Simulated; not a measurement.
# PbW: a trial structure relaxed

Where does this trial cell of PbW go when cell and atoms are let free?

Program: an electronic-structure code. Level of theory: DFT PBE, scalar-relativistic, plane waves, PAW. These are calculated values, not measurements.

2 further runs of the same task are left out: 1 that didn't finish, 1 set aside as unsound or not needed.

**1. The starting structure**

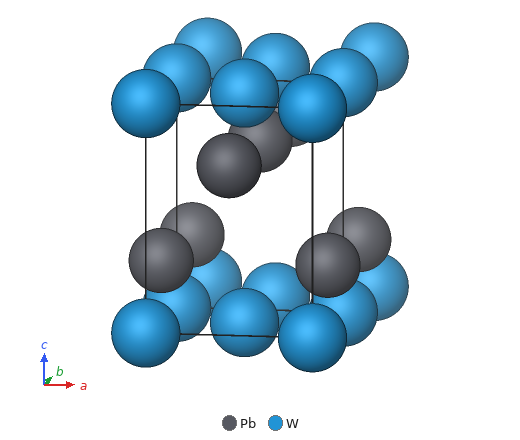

Start, viewed slightly off an axis; lead dark grey, tungsten blue. 1×2×1 cells are drawn. Atoms on the faces are drawn again on the opposite ones.

Structure file:

```
Pb W
1.0
     4.09279    0.00000    0.00000
     0.00000    4.09279    0.00000
     0.00000    0.00000    5.60724
Pb W
2 2
Direct
  0.00000 0.50000 0.26020
  0.50000 0.00000 0.73980
  0.00000 0.00000 0.00000
  0.50000 0.50000 0.00000
```

A structure generator made this guess: species swapped into a database cell of FeS (P4/nmm, No. 129), with W on the Fe sites and Pb on the S sites. The dimensions are guesses.

**2. Probe: one point on a coarse mesh**

input.yaml

```yaml
crystal:
  lattice:
    - [4.09279056, 0.0, 0.0]
    - [0.0, 4.09279056, 0.0]
    - [0.0, 0.0, 5.60724019]
  atoms:
    - { symbol: Pb, position: [0.0, 0.5, 0.26019999] }
    - { symbol: Pb, position: [0.5, 0.0, 0.73980001] }
    - { symbol: W, position: [0.0, 0.0, 0.0] }
    - { symbol: W, position: [0.5, 0.5, 0.0] }
basis:
  ecutwfc: 420
kpoints:
  mp_grid: { grid: [4, 4, 4] }
hamiltonian:
  xc: pbe
scf:
  occupations: { method: gaussian, width: 0.1 }
  lower_state_search: "off"
output:
  forces: true
  stress: true
  eigenvalues: true
```

Run with:

```sh
dft run input.yaml --threads 1 --pin off --max-ram 2560MiB --backend cpu --events-out ev --progress --plain --runs-dir out
```

Output (excerpt; [...] marks lines left out):

```text
Warning: RAYON_NUM_THREADS=1 ignored (pool sized by the plan → 1); use --threads N
[...]
Pseudopotentials: kind: paw
Pseudopotential: Pb, paw, valence charge 14, recommended cutoff 420 eV (normal), Pb.paw
Pseudopotential: W, paw, valence charge 14, recommended cutoff 420 eV (normal), W.paw
Functional definition: PBE
[...]
Crystal: 4 atoms, lattice volume = 93.927 Å³
Basis set: ecut = 420 eV, 1835 PW (Γ), exchange–correlation on 60×60×80 points (8 copies of the dense FFT grid, shifted against one another)
Bands: 34, of which v1, the nominal top of the filled ones, is band 28 counted from 1 (27 counted from 0)
Symmetry: 16 space group operations
Space group: P4/nmm (ITA 129), of the structure as read, at distance tolerance 4.5e-5 Å
[...]
SCF converged after 8 iterations
Free energy (F): -44572.404588 eV
[...]
E sigma→0 (E₀):  -44572.394273 eV
Entropy (-TS):   -0.020629 eV (-5.157 meV/atom)
Fermi energy:    14.114618 eV
[...]
--- Forces (eV/Å), atoms counted from 1 ---
  atom   1  Pb    -0.00000000     0.00000000     7.45577652
  atom   2  Pb     0.00000000     0.00000000    -7.45577652
  atom   3  W      0.00000000     0.00000000     0.00000000
  atom   4  W     -0.00000000     0.00000000    -0.00000000
[...]
--- Stress (GPa, compression-positive) ---
       38.067693      -0.000000       0.000000
       -0.000000      38.067693       0.000000
        0.000000       0.000000      37.038083
  P = ⅓ Tr σ = 37.7245 GPa (377.245 kbar)
--- Band table (eV; the first three rows and the last of 18) ---
[...]
```

Wall time 3.2 s (1 thread of Arm Neoverse V2, shared host); peak memory 0.36 GiB.

The probe gives pressure 37.7 GPa, largest force 7.46 eV/Å, gap on this mesh none (metal). A guess like this is first relaxed loosely on the coarse mesh.

[end of part 1 of 3]
